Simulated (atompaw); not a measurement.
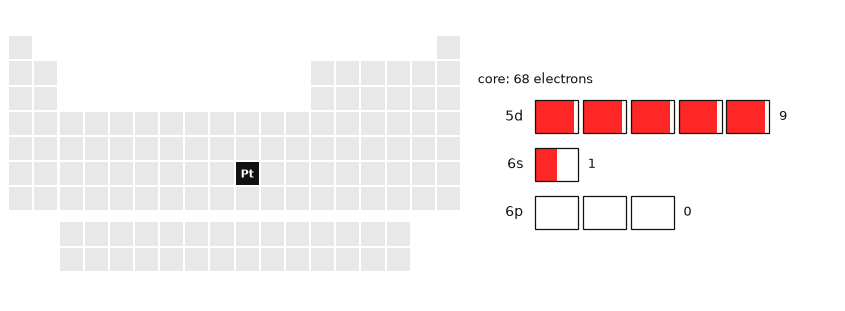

*Left, the place of platinum in the periodic table; right, the valence shells of the reference configuration: a box for each of the 2l + 1 orbitals, shaded by the share of the shell that is filled, with the electron count at the right.*

Pt: pseudopotential generation

System: platinum (Pt, Z = 78), core [Xe] 4f14, reference valence 5d9 6s1 6p0, valence charge 10.
Method: PAW (atompaw) potential, LDA (PW92), scalar-relativistic, made with atompaw 4.2.0.5.

## The input
```
Pt 78
LDA-PW scalarrelativistic loggrid 2001 logderivrange -2 5 176
6 6 5 4 0 0
6 0 1
6 1 0
5 2 9
0 0 0
c
c
c
c
c
v
c
c
c
c
v
c
c
v
c
2
3.00 2.90 2.65 1.75
y
2.45
n
y
1.55
n
y
-0.11
n
custom rrkj vanderbiltortho besselshape
bessel
3.00
3.00
3.00
3.00
2.00
3.00
```

The lines that ask for output files, and the closing END, are left off the end of the input.

Command:
```bash
atompaw < Pt.input > Pt.log
```

## Log
```
 Completed calculations for Pt (AE)

 Exchange-correlation type: LDA, Perdew-Wang correlation

 Radial integration grid is logarithmic
 r0 =   8.7953405E-05 h =   6.8603656E-03   n =      2001 rmax =   8.0000000E+01

 Scalar relativistic calculation

 AEatom converged in  40 iterations
   nz     =  78.00
   delta  =       1.077805472031E-14

 All Electron Orbital energies:
  n  l      occupancy      energy
  1  0      2.0000000E+00 -5.7605044E+03
  2  0      2.0000000E+00 -1.0120601E+03
  3  0      2.0000000E+00 -2.3769950E+02
  4  0      2.0000000E+00 -5.1029784E+01
  5  0      2.0000000E+00 -7.5116997E+00
  6  0      1.0000000E+00 -4.3817493E-01
  2  1      6.0000000E+00 -8.7735641E+02
  3  1      6.0000000E+00 -1.9848211E+02
  4  1      6.0000000E+00 -3.8165811E+01
  5  1      6.0000000E+00 -4.1369512E+00
  6  1      0.0000000E+00 -7.0332555E-02
  3  2      1.0000000E+01 -1.5590594E+02
  4  2      1.0000000E+01 -2.2547794E+01
  5  2      9.0000000E+00 -4.6858161E-01
  4  3      1.4000000E+01 -5.1818893E+00

 Total energy
   Total                    :   -36806.47582100653381

 ---
 Completed calculations for Pt (SC)

 Exchange-correlation type: LDA, Perdew-Wang correlation

 Radial integration grid is logarithmic
 r0 =   8.7953405E-05 h =   6.8603656E-03   n =      2001 rmax =   8.0000000E+01

 Scalar relativistic calculation

 SCatom converged in   4 iterations
   nz     =  78.00
   delta  =       2.492181668372E-15

 Valence Electron Orbital energies:
  n  l      occupancy      energy
   6  0      1.0000000E+00 -4.3817493E-01
   6  1      0.0000000E+00 -7.0332554E-02
   5  2      9.0000000E+00 -4.6858160E-01

 Total energy
   Total                    :   -36806.47582096092810
   Valence                  :     -726.32139637983983

 PAW parameters:
       lmax =            2
         rc =    3.0124201792724921
        irc =         1523
   rc_shape =    2.9108378342596501
    rc_vloc =    2.6624676599279287
    rc_core =    1.7519928630350505
   Vloc: truncated form - Vps(r)=A.sin(qr)/r for r<rc
   Projector type: RRKJ pseudization + Vanderbilt ortho.
   Bessel compensation charge shape zeroed at   2.9108E+00

 Number of basis functions     6
 No.   n  nodes  l      Energy         Cp coeff         Occ
  1    6    5    0   -0.4381749E+00  0.6185496E+01  0.1000000E+01
  2  999    6    0    0.2450000E+01  0.1705219E+01  0.0000000E+00
  3    6    4    1   -0.7033255E-01  0.1022208E+03  0.0000000E+00
  4  999    5    1    0.1550000E+01  0.3402221E+00  0.0000000E+00
  5    5    2    2   -0.4685816E+00 -0.7884784E+01  0.9000000E+01
  6  999    3    2   -0.1100000E+00 -0.5769915E+00  0.0000000E+00

 Eigenvalues of overlap operator (in the basis of projectors):
    1        2.71320319E-02
    2        1.27486831E-01
    3        4.26827377E-01
    4        2.54742473E+01
    5        5.15539521E+01
    6        2.85472094E+02

 Orbital leakage outside PAW augmentation regions
   orb  is_core?  %out_of_sphere
   1 0    T           0.00
   2 0    T           0.00
   3 0    T           0.00
   4 0    T           0.00
   5 0    T           0.00
   6 0    F          39.69
   2 1    T           0.00
   3 1    T          -0.00
   4 1    T           0.00
   5 1    T           0.05
   6 1    F          80.57
   3 2    T           0.00
   4 2    T           0.00
   5 2    F           6.57
   4 3    T           0.00

 Summary of PAW energies
   Total valence energy     :   -726.32139927128799
   Smooth energy            :     25.29883983561592
   One center               :   -751.62023910690391
   Smooth kinetic           :     29.56856364614757
   Vloc energy              :      7.39838745579784
   Smooth exch-corr         :    -13.96621587414660
   One-center xc            :   -673.88103588822173
```

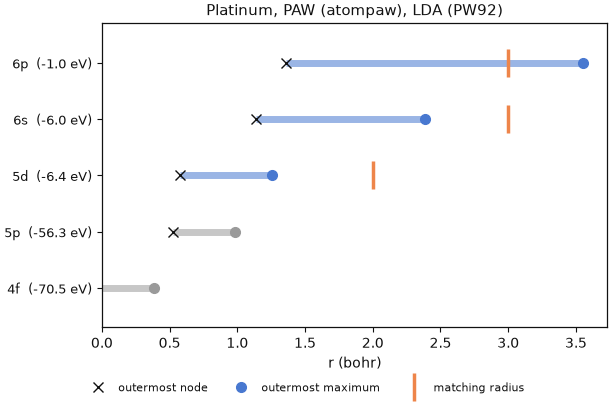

*Outer shells of the all-electron reference atom: each bar runs from the outermost node (or the nucleus) to the outermost maximum of u(r); the tick is the radius chosen for the pseudo-wave. Shells without a tick have no pseudo-wave of their own. Levels, nodes and maxima are from ld1.x, scalar-relativistic.*

- Radii against the shells: 5d: 2.00 bohr, outside the maximum; 6s: 3.00 bohr, outside the maximum; 6p: 3.00 bohr, between node and maximum.

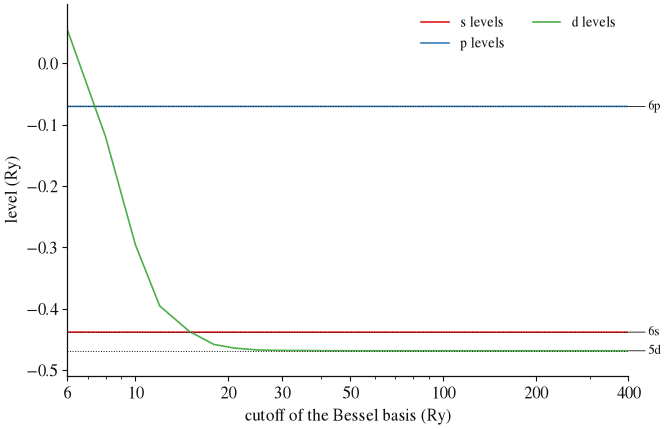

*The pseudo-atom Hamiltonian at the reference potential is diagonalised in spherical Bessel functions (20 bohr box) up to the cutoff. Curves: the lowest levels of each channel that holds a bound state. Dotted lines: the all-electron valence levels.*

- Ghost states: no ghost state below the valence levels in the s, p, d, f channels. The curves of the valence states settle on the dotted lines.
- All-electron valence levels: 6s: -0.44 Ry; 6p: -0.07 Ry; 5d: -0.47 Ry.

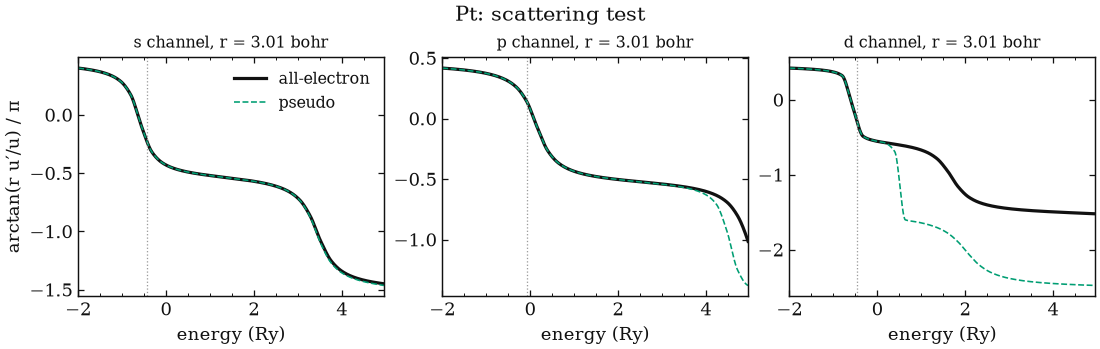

*Unwrapped phase arctan(r u′/u) in units of π against energy, all-electron (solid) and pseudo (dashed); the pseudo phase is matched to the all-electron one at the reference energy. Here u = r R(r). A near-vertical step is a level narrower than the spacing of the points behind the curves. The dotted line marks the reference energy of the channel.*

- Ghost states: Going away from the reference energies, the phases part by more than π/2 in: d at about 0.5 Ry (above its reference energy, pseudo phase lower). Such a step is either a state that only one of the two atoms has or an ordinary level shifted in energy. The separate test gives: no ghost state below the valence levels in the s, p, d, f channels.
- First channel to depart above its reference energy: the d channel: its phase error passes 0.05 rad 0.8 Ry above its reference energy, against 3.8 Ry for s.
- Range over which the phases agree within 0.05 rad: s: up to about 3.4 Ry; p: up to about 3.8 Ry; d: up to about 0.4 Ry.

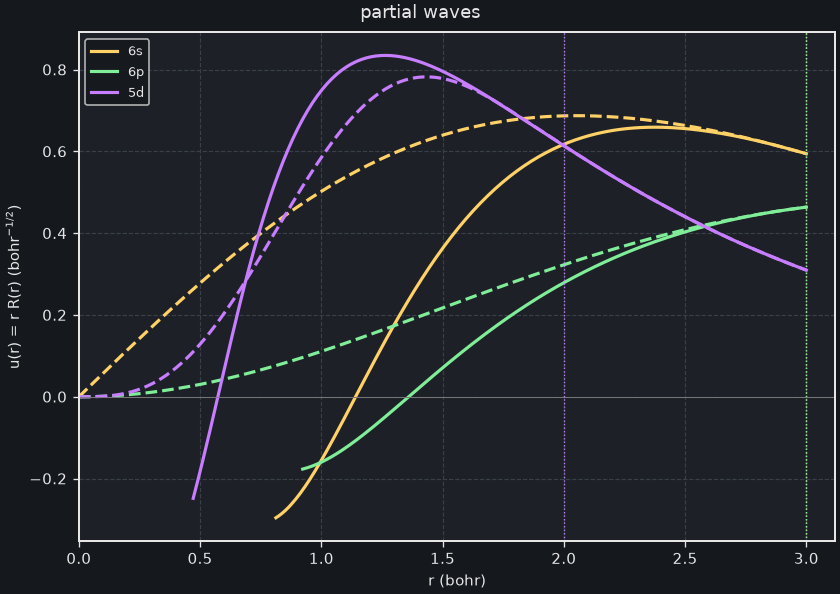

*All-electron valence functions (solid) with their pseudo partners (dashed). Dotted lines mark the matching radii. The innermost oscillations of some all-electron curves aren't drawn.*

Pseudo-waves: 6s has no node; 6p has no node; 5d has no node.

## Results in brief

- outcome: generated
- cutoffs needed: 30 Ry and 45 Ry (the cutoffs, on a coarse ladder, from which the occupation-weighted sum of valence levels, in a spherical-Bessel basis at the reference potential, stays within 10 and 1 mRy of its value at 400 Ry); ghost states and empty shells don't enter this sum
- ghost test: no ghost state below the valence levels in the s, p, d, f channels (spherical-Bessel basis up to 400 Ry, 20 bohr box)
- lowest eigenvalue of the overlap operator S in a Bessel basis (separate test): 0.56 (p channel)
- overlap eigenvalues printed by atompaw (projector basis): 0.0271, 0.127, 0.427, 25.5, 51.6, 285
- share of each valence orbital outside the PAW sphere: 6s 40 %, 6p 81 %, 5d 7 %
- range over which the phases arctan(r u′/u) at the test radius agree within 0.05 rad (a looser test near the poles than one of phase shifts): s: up to about 3.4 Ry; p: up to about 3.8 Ry; d: up to about 0.4 Ry
- valence energy, all-electron and PAW: −726.3214 and −726.3214 Ry
- hardware: 1 CPU thread, shared host
- wall time: 9.9 s

## Remarks

The scattering phases part by more than π/2 and stay apart in d from about 0.4 Ry: a level there is either far displaced or one that only the pseudo-atom has.
